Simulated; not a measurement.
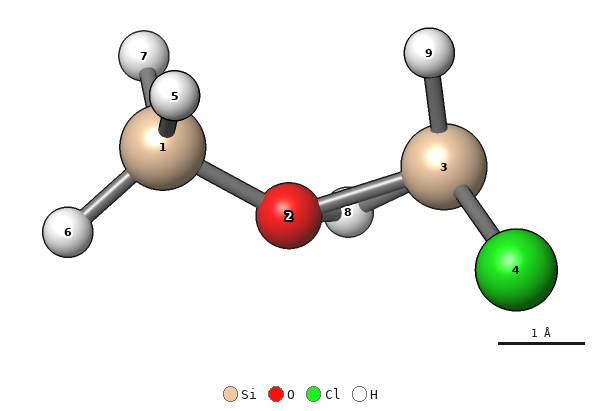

**Figure 1.** The starting structure (ball-and-stick view, seen at a tilt; atoms are numbered from 1 in the order of the input). Bond lengths as drawn: Cl–Si 2.09 Å, H–O 1.23 Å, H–Si 1.49 to 1.66 Å and O–Si 1.71 to 1.90 Å.

Molecular dynamics, with input and output: Si₂H₅ClO (part 1 of 2)

- system: Si₂H₅ClO
- method: RKS r2SCAN-D4/def2-SVP

It belongs to a series of runs on one base structure; here: dynamics from the highest image of the converged band. Figures and captions count atoms from 1; the log counts them from 0 in places.

The input
```yaml
crystal:
  periodic: [false, false, false]
  atoms:
    - { symbol: Si, position_ang: [0.362626, 1.376025, 0.247631] }
    - { symbol: O, position_ang: [0.068213, -0.248644, 0.677015] }
    - { symbol: Si, position_ang: [-0.71624, -1.692005, -0.269636] }
    - { symbol: Cl, position_ang: [0.836509, -3.074034, -0.475499] }
    - { symbol: H, position_ang: [1.075535, 1.352779, -1.059248] }
    - { symbol: H, position_ang: [1.184111, 2.011853, 1.311048] }
    - { symbol: H, position_ang: [-0.940332, 2.087428, 0.117185] }
    - { symbol: H, position_ang: [-0.974165, -0.769126, 1.085903] }
    - { symbol: H, position_ang: [-0.807757, -1.090576, -1.6514] }
basis:
  gaussian: { orbitals: def2-SVP }
hamiltonian:
  xc: r2scan
  dispersion: d4
md:
  timestep: 0.5
  n_steps: 123
  ensemble: nve
  temperature: 300.0
  initial_velocities: maxwell_boltzmann
  seed: 12097
```

Command:
```bash
dft run input.yaml --threads 2 --pin off --max-ram 3072MiB --backend cpu --events-out ev --progress --plain --runs-dir out
```

What the program printed
```
Engine: dft, x86_64-unknown-linux-gnu
Functional definition: r2SCAN
  parameter k0 = 0.174
  parameter k1 = 0.065
  parameter a1 = 4.9479
  exchange = r2scan_x(k0 = k0, k1 = k1, a1 = a1)
  correlation = r2scan_c
1020 factors; their error is unknown
mean field evaluation 1: about -30388.6412 eV, gradient 4.6e1 eV
mean field evaluation 2: about -30361.2358 eV, gradient 1.2e2 eV
mean field evaluation 4: about -30392.4499 eV, gradient 6.6e0 eV
mean field evaluation 8: about -30392.6046 eV, gradient 7.6e-2 eV
mean field evaluation 16: about -30392.5250 eV, gradient 1.9e-5 eV
mean field -30392.52503380 eV, -1116.9046941987 hartree, gradient 2.0e-5 eV, S^2 0.000000; 0 other end points of the search recorded, 0 dependent functions left out
the calculation of the forces begins
reference -30392.52504361 eV, -1116.9046945592 hartree; 29, 29 occupied and 64, 64 virtual orbitals, 1020 factors
md step     0: t =     0.00 fs  T =   300.0 K  F+E_penalty+E_count = -30392.57690217 eV  E_kin = 0.271446 eV  conserved = -30392.30545617 eV  (28 SCF iters)
these checks for a lower state are left out or cut short: starts, cluster_reference, orbital_swaps, neighbouring_geometries, increment
1020 factors; their error is unknown
mean field -30392.52075982 eV, -1116.9045371330 hartree, gradient 5.8e-6 eV, S^2 0.000000; 0 other end points of the search recorded, 0 dependent functions left out
the calculation of the forces begins
reference -30392.52076963 eV, -1116.9045374935 hartree; 29, 29 occupied and 64, 64 virtual orbitals, 1020 factors
md step     1: t =     0.50 fs  T =   295.5 K  F+E_penalty+E_count = -30392.57280859 eV  E_kin = 0.267398 eV  conserved = -30392.30541053 eV  (33 SCF iters)
[... from here on the SCF iterations and repeated set-up lines of each step are left out, up to the last step ...]
md step     2: t =     1.00 fs  T =   282.7 K  F+E_penalty+E_count = -30392.56108611 eV  E_kin = 0.255777 eV  conserved = -30392.30530878 eV  (33 SCF iters)
md step     3: t =     1.50 fs  T =   263.2 K  F+E_penalty+E_count = -30392.54329979 eV  E_kin = 0.238133 eV  conserved = -30392.30516687 eV  (32 SCF iters)
md step     4: t =     2.00 fs  T =   239.5 K  F+E_penalty+E_count = -30392.52166581 eV  E_kin = 0.216661 eV  conserved = -30392.30500468 eV  (32 SCF iters)
md step     5: t =     2.50 fs  T =   214.3 K  F+E_penalty+E_count = -30392.49872604 eV  E_kin = 0.193881 eV  conserved = -30392.30484550 eV  (32 SCF iters)
md step     6: t =     3.00 fs  T =   190.4 K  F+E_penalty+E_count = -30392.47698922 eV  E_kin = 0.172280 eV  conserved = -30392.30470948 eV  (33 SCF iters)
md step     7: t =     3.50 fs  T =   170.2 K  F+E_penalty+E_count = -30392.45860320 eV  E_kin = 0.153990 eV  conserved = -30392.30461307 eV  (32 SCF iters)
md step     8: t =     4.00 fs  T =   155.3 K  F+E_penalty+E_count = -30392.44509857 eV  E_kin = 0.140534 eV  conserved = -30392.30456493 eV  (33 SCF iters)
md step     9: t =     4.50 fs  T =   146.6 K  F+E_penalty+E_count = -30392.43724821 eV  E_kin = 0.132682 eV  conserved = -30392.30456572 eV  (33 SCF iters)
md step    10: t =     5.00 fs  T =   144.2 K  F+E_penalty+E_count = -30392.43505336 eV  E_kin = 0.130445 eV  conserved = -30392.30460799 eV  (32 SCF iters)
md step    11: t =     5.50 fs  T =   147.2 K  F+E_penalty+E_count = -30392.43785026 eV  E_kin = 0.133169 eV  conserved = -30392.30468081 eV  (31 SCF iters)
md step    12: t =     6.00 fs  T =   154.4 K  F+E_penalty+E_count = -30392.44449556 eV  E_kin = 0.139727 eV  conserved = -30392.30476856 eV  (31 SCF iters)
md step    13: t =     6.50 fs  T =   164.4 K  F+E_penalty+E_count = -30392.45360472 eV  E_kin = 0.148747 eV  conserved = -30392.30485756 eV  (31 SCF iters)
md step    14: t =     7.00 fs  T =   175.6 K  F+E_penalty+E_count = -30392.46378809 eV  E_kin = 0.158854 eV  conserved = -30392.30493453 eV  (30 SCF iters)
md step    15: t =     7.50 fs  T =   186.6 K  F+E_penalty+E_count = -30392.47386628 eV  E_kin = 0.168876 eV  conserved = -30392.30499036 eV  (30 SCF iters)
md step    16: t =     8.00 fs  T =   196.7 K  F+E_penalty+E_count = -30392.48302979 eV  E_kin = 0.178009 eV  conserved = -30392.30502122 eV  (30 SCF iters)
md step    17: t =     8.50 fs  T =   205.4 K  F+E_penalty+E_count = -30392.49091918 eV  E_kin = 0.185888 eV  conserved = -30392.30503075 eV  (28 SCF iters)
md step    18: t =     9.00 fs  T =   212.8 K  F+E_penalty+E_count = -30392.49759261 eV  E_kin = 0.192560 eV  conserved = -30392.30503236 eV  (31 SCF iters)
md step    19: t =     9.50 fs  T =   219.2 K  F+E_penalty+E_count = -30392.50335308 eV  E_kin = 0.198304 eV  conserved = -30392.30504904 eV  (31 SCF iters)
md step    20: t =    10.00 fs  T =   224.7 K  F+E_penalty+E_count = -30392.50845159 eV  E_kin = 0.203346 eV  conserved = -30392.30510520 eV  (30 SCF iters)
md step    21: t =    10.50 fs  T =   229.4 K  F+E_penalty+E_count = -30392.51278880 eV  E_kin = 0.207582 eV  conserved = -30392.30520631 eV  (30 SCF iters)
md step    22: t =    11.00 fs  T =   232.8 K  F+E_penalty+E_count = -30392.51591138 eV  E_kin = 0.210605 eV  conserved = -30392.30530677 eV  (30 SCF iters)
md step    23: t =    11.50 fs  T =   234.8 K  F+E_penalty+E_count = -30392.51772773 eV  E_kin = 0.212437 eV  conserved = -30392.30529062 eV  (29 SCF iters)
md step    24: t =    12.00 fs  T =   237.7 K  F+E_penalty+E_count = -30392.52013297 eV  E_kin = 0.215116 eV  conserved = -30392.30501676 eV  (30 SCF iters)
md step    25: t =    12.50 fs  T =   247.9 K  F+E_penalty+E_count = -30392.52875084 eV  E_kin = 0.224275 eV  conserved = -30392.30447588 eV  (29 SCF iters)
md step    26: t =    13.00 fs  T =   274.7 K  F+E_penalty+E_count = -30392.55254050 eV  E_kin = 0.248575 eV  conserved = -30392.30396503 eV  (30 SCF iters)
md step    27: t =    13.50 fs  T =   326.2 K  F+E_penalty+E_count = -30392.59913137 eV  E_kin = 0.295142 eV  conserved = -30392.30398965 eV  (30 SCF iters)
md step    28: t =    14.00 fs  T =   401.1 K  F+E_penalty+E_count = -30392.66769293 eV  E_kin = 0.362898 eV  conserved = -30392.30479472 eV  (30 SCF iters)
md step    29: t =    14.50 fs  T =   486.1 K  F+E_penalty+E_count = -30392.74584827 eV  E_kin = 0.439820 eV  conserved = -30392.30602839 eV  (29 SCF iters)
md step    30: t =    15.00 fs  T =   561.4 K  F+E_penalty+E_count = -30392.81496037 eV  E_kin = 0.507933 eV  conserved = -30392.30702689 eV  (30 SCF iters)
md step    31: t =    15.50 fs  T =   610.5 K  F+E_penalty+E_count = -30392.85979616 eV  E_kin = 0.552430 eV  conserved = -30392.30736643 eV  (30 SCF iters)
md step    32: t =    16.00 fs  T =   627.6 K  F+E_penalty+E_count = -30392.87492988 eV  E_kin = 0.567872 eV  conserved = -30392.30705757 eV  (29 SCF iters)
md step    33: t =    16.50 fs  T =   617.3 K  F+E_penalty+E_count = -30392.86488548 eV  E_kin = 0.558521 eV  conserved = -30392.30636448 eV  (30 SCF iters)
md step    34: t =    17.00 fs  T =   591.1 K  F+E_penalty+E_count = -30392.84037159 eV  E_kin = 0.534805 eV  conserved = -30392.30556624 eV  (29 SCF iters)
md step    35: t =    17.50 fs  T =   562.7 K  F+E_penalty+E_count = -30392.81400005 eV  E_kin = 0.509141 eV  conserved = -30392.30485922 eV  (29 SCF iters)
md step    36: t =    18.00 fs  T =   544.6 K  F+E_penalty+E_count = -30392.79712526 eV  E_kin = 0.492768 eV  conserved = -30392.30435748 eV  (29 SCF iters)
md step    37: t =    18.50 fs  T =   545.7 K  F+E_penalty+E_count = -30392.79788538 eV  E_kin = 0.493748 eV  conserved = -30392.30413782 eV  (30 SCF iters)
md step    38: t =    19.00 fs  T =   569.9 K  F+E_penalty+E_count = -30392.81990164 eV  E_kin = 0.515638 eV  conserved = -30392.30426373 eV  (29 SCF iters)
md step    39: t =    19.50 fs  T =   615.0 K  F+E_penalty+E_count = -30392.86126414 eV  E_kin = 0.556481 eV  conserved = -30392.30478276 eV  (29 SCF iters)
md step    40: t =    20.00 fs  T =   672.2 K  F+E_penalty+E_count = -30392.91388731 eV  E_kin = 0.608207 eV  conserved = -30392.30568059 eV  (29 SCF iters)
md step    41: t =    20.50 fs  T =   726.3 K  F+E_penalty+E_count = -30392.96395254 eV  E_kin = 0.657159 eV  conserved = -30392.30679345 eV  (30 SCF iters)
md step    42: t =    21.00 fs  T =   759.3 K  F+E_penalty+E_count = -30392.99476113 eV  E_kin = 0.687058 eV  conserved = -30392.30770349 eV  (30 SCF iters, 3 dispersion substeps)
md step    43: t =    21.50 fs  T =   757.7 K  F+E_penalty+E_count = -30392.99334771 eV  E_kin = 0.685580 eV  conserved = -30392.30776774 eV  (29 SCF iters, 3 dispersion substeps)
md step    44: t =    22.00 fs  T =   722.2 K  F+E_penalty+E_count = -30392.95998941 eV  E_kin = 0.653466 eV  conserved = -30392.30652373 eV  (30 SCF iters, 3 dispersion substeps)
md step    45: t =    22.50 fs  T =   673.8 K  F+E_penalty+E_count = -30392.91412446 eV  E_kin = 0.609655 eV  conserved = -30392.30446939 eV  (29 SCF iters, 3 dispersion substeps)
md step    46: t =    23.00 fs  T =   644.3 K  F+E_penalty+E_count = -30392.88610993 eV  E_kin = 0.582931 eV  conserved = -30392.30317886 eV  (29 SCF iters, 3 dispersion substeps)
md step    47: t =    23.50 fs  T =   653.0 K  F+E_penalty+E_count = -30392.89466290 eV  E_kin = 0.590863 eV  conserved = -30392.30380039 eV  (30 SCF iters, 3 dispersion substeps)
md step    48: t =    24.00 fs  T =   691.1 K  F+E_penalty+E_count = -30392.93097774 eV  E_kin = 0.625335 eV  conserved = -30392.30564228 eV  (29 SCF iters, 3 dispersion substeps)
md step    49: t =    24.50 fs  T =   730.6 K  F+E_penalty+E_count = -30392.96815709 eV  E_kin = 0.661066 eV  conserved = -30392.30709150 eV  (30 SCF iters, 3 dispersion substeps)
md step    50: t =    25.00 fs  T =   747.8 K  F+E_penalty+E_count = -30392.98400864 eV  E_kin = 0.676661 eV  conserved = -30392.30734795 eV  (30 SCF iters, 3 dispersion substeps)
md step    51: t =    25.50 fs  T =   737.0 K  F+E_penalty+E_count = -30392.97355985 eV  E_kin = 0.666883 eV  conserved = -30392.30667688 eV  (29 SCF iters, 3 dispersion substeps)
md step    52: t =    26.00 fs  T =   707.9 K  F+E_penalty+E_count = -30392.94623352 eV  E_kin = 0.640547 eV  conserved = -30392.30568650 eV  (29 SCF iters, 3 dispersion substeps)
md step    53: t =    26.50 fs  T =   676.7 K  F+E_penalty+E_count = -30392.91709392 eV  E_kin = 0.612279 eV  conserved = -30392.30481480 eV  (30 SCF iters, 3 dispersion substeps)
md step    54: t =    27.00 fs  T =   658.3 K  F+E_penalty+E_count = -30392.89993033 eV  E_kin = 0.595679 eV  conserved = -30392.30425163 eV  (29 SCF iters, 3 dispersion substeps)
md step    55: t =    27.50 fs  T =   663.0 K  F+E_penalty+E_count = -30392.90391512 eV  E_kin = 0.599878 eV  conserved = -30392.30403760 eV  (30 SCF iters, 3 dispersion substeps)
md step    56: t =    28.00 fs  T =   694.6 K  F+E_penalty+E_count = -30392.93264341 eV  E_kin = 0.628481 eV  conserved = -30392.30416286 eV  (29 SCF iters, 3 dispersion substeps)
md step    57: t =    28.50 fs  T =   751.0 K  F+E_penalty+E_count = -30392.98412180 eV  E_kin = 0.679507 eV  conserved = -30392.30461513 eV  (30 SCF iters, 3 dispersion substeps)
md step    58: t =    29.00 fs  T =   824.0 K  F+E_penalty+E_count = -30393.05096484 eV  E_kin = 0.745591 eV  conserved = -30392.30537407 eV  (30 SCF iters, 3 dispersion substeps)
md step    59: t =    29.50 fs  T =   900.2 K  F+E_penalty+E_count = -30393.12088000 eV  E_kin = 0.814530 eV  conserved = -30392.30635013 eV  (31 SCF iters, 3 dispersion substeps)
md step    60: t =    30.00 fs  T =   962.7 K  F+E_penalty+E_count = -30393.17834616 eV  E_kin = 0.871065 eV  conserved = -30392.30728123 eV  (31 SCF iters, 3 dispersion substeps)
md step    61: t =    30.50 fs  T =   996.0 K  F+E_penalty+E_count = -30393.20891619 eV  E_kin = 0.901242 eV  conserved = -30392.30767371 eV  (30 SCF iters, 3 dispersion substeps)
md step    62: t =    31.00 fs  T =   994.3 K  F+E_penalty+E_count = -30393.20666686 eV  E_kin = 0.899657 eV  conserved = -30392.30701002 eV  (29 SCF iters, 3 dispersion substeps)
md step    63: t =    31.50 fs  T =   968.1 K  F+E_penalty+E_count = -30393.18131246 eV  E_kin = 0.875946 eV  conserved = -30392.30536663 eV  (30 SCF iters, 3 dispersion substeps)
md step    64: t =    32.00 fs  T =   942.0 K  F+E_penalty+E_count = -30393.15624669 eV  E_kin = 0.852371 eV  conserved = -30392.30387619 eV  (30 SCF iters, 3 dispersion substeps)
md step    65: t =    32.50 fs  T =   937.6 K  F+E_penalty+E_count = -30393.15222735 eV  E_kin = 0.848336 eV  conserved = -30392.30389099 eV  (29 SCF iters, 3 dispersion substeps)
md step    66: t =    33.00 fs  T =   954.4 K  F+E_penalty+E_count = -30393.16896339 eV  E_kin = 0.863582 eV  conserved = -30392.30538107 eV  (29 SCF iters, 3 dispersion substeps)
md step    67: t =    33.50 fs  T =   971.0 K  F+E_penalty+E_count = -30393.18558947 eV  E_kin = 0.878623 eV  conserved = -30392.30696625 eV  (30 SCF iters, 3 dispersion substeps)
md step    68: t =    34.00 fs  T =   963.8 K  F+E_penalty+E_count = -30393.17957778 eV  E_kin = 0.872045 eV  conserved = -30392.30753247 eV  (29 SCF iters, 3 dispersion substeps)
md step    69: t =    34.50 fs  T =   923.7 K  F+E_penalty+E_count = -30393.14280673 eV  E_kin = 0.835767 eV  conserved = -30392.30703923 eV  (30 SCF iters, 3 dispersion substeps)
md step    70: t =    35.00 fs  T =   858.6 K  F+E_penalty+E_count = -30393.08293538 eV  E_kin = 0.776902 eV  conserved = -30392.30603345 eV  (30 SCF iters, 3 dispersion substeps)
md step    71: t =    35.50 fs  T =   785.5 K  F+E_penalty+E_count = -30393.01576242 eV  E_kin = 0.710735 eV  conserved = -30392.30502773 eV  (30 SCF iters, 3 dispersion substeps)
md step    72: t =    36.00 fs  T =   721.8 K  F+E_penalty+E_count = -30392.95739436 eV  E_kin = 0.653093 eV  conserved = -30392.30430130 eV  (30 SCF iters, 3 dispersion substeps)
md step    73: t =    36.50 fs  T =   680.5 K  F+E_penalty+E_count = -30392.91965511 eV  E_kin = 0.615701 eV  conserved = -30392.30395412 eV  (30 SCF iters, 3 dispersion substeps)
md step    74: t =    37.00 fs  T =   667.8 K  F+E_penalty+E_count = -30392.90821400 eV  E_kin = 0.604199 eV  conserved = -30392.30401523 eV  (30 SCF iters, 3 dispersion substeps)
md step    75: t =    37.50 fs  T =   682.5 K  F+E_penalty+E_count = -30392.92199784 eV  E_kin = 0.617506 eV  conserved = -30392.30449232 eV  (29 SCF iters, 3 dispersion substeps)
md step    76: t =    38.00 fs  T =   715.9 K  F+E_penalty+E_count = -30392.95311809 eV  E_kin = 0.647758 eV  conserved = -30392.30535974 eV  (28 SCF iters, 3 dispersion substeps)
md step    77: t =    38.50 fs  T =   752.7 K  F+E_penalty+E_count = -30392.98754793 eV  E_kin = 0.681080 eV  conserved = -30392.30646825 eV  (30 SCF iters, 3 dispersion substeps)
md step    78: t =    39.00 fs  T =   774.2 K  F+E_penalty+E_count = -30393.00788599 eV  E_kin = 0.700478 eV  conserved = -30392.30740807 eV  (29 SCF iters, 3 dispersion substeps)
md step    79: t =    39.50 fs  T =   765.4 K  F+E_penalty+E_count = -30393.00002803 eV  E_kin = 0.692541 eV  conserved = -30392.30748734 eV  (30 SCF iters, 3 dispersion substeps)
md step    80: t =    40.00 fs  T =   726.4 K  F+E_penalty+E_count = -30392.96346658 eV  E_kin = 0.657302 eV  conserved = -30392.30616464 eV  (30 SCF iters, 3 dispersion substeps)
md step    81: t =    40.50 fs  T =   678.9 K  F+E_penalty+E_count = -30392.91828333 eV  E_kin = 0.614314 eV  conserved = -30392.30396900 eV  (30 SCF iters, 3 dispersion substeps)
md step    82: t =    41.00 fs  T =   656.0 K  F+E_penalty+E_count = -30392.89630228 eV  E_kin = 0.593603 eV  conserved = -30392.30269933 eV  (29 SCF iters, 3 dispersion substeps)
md step    83: t =    41.50 fs  T =   676.2 K  F+E_penalty+E_count = -30392.91549294 eV  E_kin = 0.611853 eV  conserved = -30392.30363967 eV  (30 SCF iters, 3 dispersion substeps)
md step    84: t =    42.00 fs  T =   725.7 K  F+E_penalty+E_count = -30392.96246094 eV  E_kin = 0.656584 eV  conserved = -30392.30587743 eV  (29 SCF iters, 3 dispersion substeps)
md step    85: t =    42.50 fs  T =   770.7 K  F+E_penalty+E_count = -30393.00487036 eV  E_kin = 0.697354 eV  conserved = -30392.30751662 eV  (29 SCF iters, 3 dispersion substeps)
md step    86: t =    43.00 fs  T =   785.1 K  F+E_penalty+E_count = -30393.01809954 eV  E_kin = 0.710370 eV  conserved = -30392.30772998 eV  (30 SCF iters, 3 dispersion substeps)
md step    87: t =    43.50 fs  T =   764.0 K  F+E_penalty+E_count = -30392.99819950 eV  E_kin = 0.691280 eV  conserved = -30392.30691946 eV  (30 SCF iters, 3 dispersion substeps)
md step    88: t =    44.00 fs  T =   719.8 K  F+E_penalty+E_count = -30392.95712330 eV  E_kin = 0.651324 eV  conserved = -30392.30579912 eV  (30 SCF iters, 3 dispersion substeps)
md step    89: t =    44.50 fs  T =   671.4 K  F+E_penalty+E_count = -30392.91230785 eV  E_kin = 0.607466 eV  conserved = -30392.30484175 eV  (30 SCF iters, 3 dispersion substeps)
md step    90: t =    45.00 fs  T =   635.4 K  F+E_penalty+E_count = -30392.87914193 eV  E_kin = 0.574905 eV  conserved = -30392.30423692 eV  (30 SCF iters, 3 dispersion substeps)
md step    91: t =    45.50 fs  T =   622.8 K  F+E_penalty+E_count = -30392.86757783 eV  E_kin = 0.563553 eV  conserved = -30392.30402466 eV  (30 SCF iters, 3 dispersion substeps)
md step    92: t =    46.00 fs  T =   637.7 K  F+E_penalty+E_count = -30392.88119422 eV  E_kin = 0.576996 eV  conserved = -30392.30419839 eV  (30 SCF iters, 3 dispersion substeps)
md step    93: t =    46.50 fs  T =   676.8 K  F+E_penalty+E_count = -30392.91716893 eV  E_kin = 0.612424 eV  conserved = -30392.30474493 eV  (31 SCF iters, 3 dispersion substeps)
md step    94: t =    47.00 fs  T =   730.5 K  F+E_penalty+E_count = -30392.96656731 eV  E_kin = 0.660953 eV  conserved = -30392.30561442 eV  (30 SCF iters, 3 dispersion substeps)
md step    95: t =    47.50 fs  T =   783.2 K  F+E_penalty+E_count = -30393.01534221 eV  E_kin = 0.708698 eV  conserved = -30392.30664383 eV  (28 SCF iters, 3 dispersion substeps)
md step    96: t =    48.00 fs  T =   817.5 K  F+E_penalty+E_count = -30393.04718874 eV  E_kin = 0.739727 eV  conserved = -30392.30746161 eV  (29 SCF iters, 3 dispersion substeps)
md step    97: t =    48.50 fs  T =   820.0 K  F+E_penalty+E_count = -30393.04945957 eV  E_kin = 0.741941 eV  conserved = -30392.30751891 eV  (29 SCF iters, 3 dispersion substeps)
md step    98: t =    49.00 fs  T =   790.0 K  F+E_penalty+E_count = -30393.02126730 eV  E_kin = 0.714804 eV  conserved = -30392.30646283 eV  (30 SCF iters, 3 dispersion substeps)
md step    99: t =    49.50 fs  T =   744.1 K  F+E_penalty+E_count = -30392.97803553 eV  E_kin = 0.673263 eV  conserved = -30392.30477226 eV  (29 SCF iters, 3 dispersion substeps)
```

Cost: the r2SCAN-D4/def2-SVP dynamics run behind this (9 atoms in its input) took 5.7 min (wall time) on 2 threads of AMD EPYC 7R43 (Zen 3), with a peak memory of 0.17 GiB. The host was shared with other jobs. The program was a development build.
